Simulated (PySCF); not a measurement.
# C5H12O3SSi: what the fields show

```xyz
22

C    -1.0374   -2.0557    0.1227
C    -0.8985   -0.6107    0.5443
C     0.4760   -0.0252    0.6516
O     0.6437    0.9993    1.2861
C     1.5851   -0.6360   -0.1170
Si    3.1426    0.4111    0.2309
S    -1.6476    0.4009   -0.8186
C    -1.8383    2.0724   -0.1478
O    -0.7161    0.4308   -1.9123
O    -2.9550   -0.1323   -1.0847
H    -0.6024   -2.7259    0.8624
H    -0.5538   -2.2135   -0.8382
H    -2.0935   -2.2903    0.0080
H    -1.4968   -0.3695    1.4230
H     1.2985   -0.5955   -1.1701
H     1.6994   -1.6895    0.1353
H     3.4140    0.3866    1.6659
H     2.9502    1.7668   -0.2697
H     4.2493   -0.2398   -0.4792
H    -2.0401    2.7319   -0.9824
H    -2.6727    2.0537    0.5405
H    -0.9169    2.3500    0.3484
```

Geometry: GFN2-xTB.

Level of theory: PBE0/pcSseg-1, SCF density, gas phase, non-relativistic (PySCF 2.14.0).

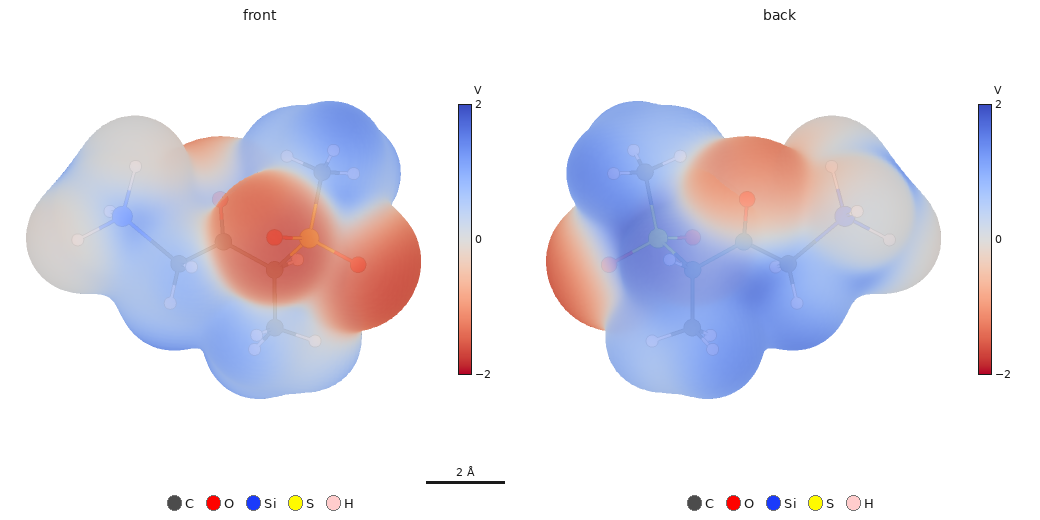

Figure 1. The molecular electrostatic potential painted on the density surface at 0.002 e/bohr³, seen from the front and from behind; the colour scale runs from red (negative) to blue (positive).

**Where is the surface potential most negative and most positive?**

The most negative region (about −1.6 V) lies over O10, the most positive (about +1.5 V) over the C, H and S atoms. O10 is a likely acceptor of a hydrogen bond.

**How polar is the molecule by this calculation?**

Its dipole moment is 2.36 D.

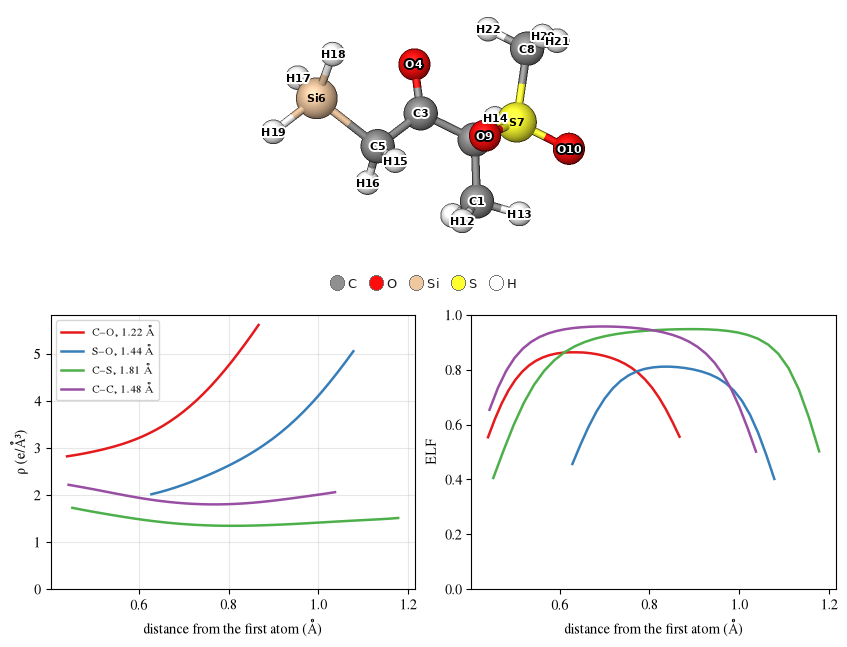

Figure 2. Electron density and ELF along straight lines between neighbouring atoms. The curves leave out the atomic cores. The structure is drawn too.

**What kind of bonding do the profiles show?**

C–O (1.22 Å): ρ at the midpoint is about 3.2 e/Å³; the ELF peaks at about 0.85 between the atoms; a short, multiple covalent bond.
S–O (1.44 Å): ρ is about 2.3 e/Å³ halfway; the ELF peaks at about 0.80 between the atoms (a polar covalent bond).
C–S (1.81 Å): ρ at the midpoint is about 1.4 e/Å³; the ELF peaks at about 0.95 between the atoms: localised, covalent bonding.
C–C (1.48 Å): ρ at the midpoint is about 1.8 e/Å³; the ELF peaks at about 0.95 between the atoms (localised, covalent bonding).

Cost: the PBE0/pcSseg-1 NMR shielding run behind this (22 atoms in its input) needed 51 s on one thread of Intel Xeon 6975P-C, with a peak memory of 1.1 GiB. The host was shared with other jobs.
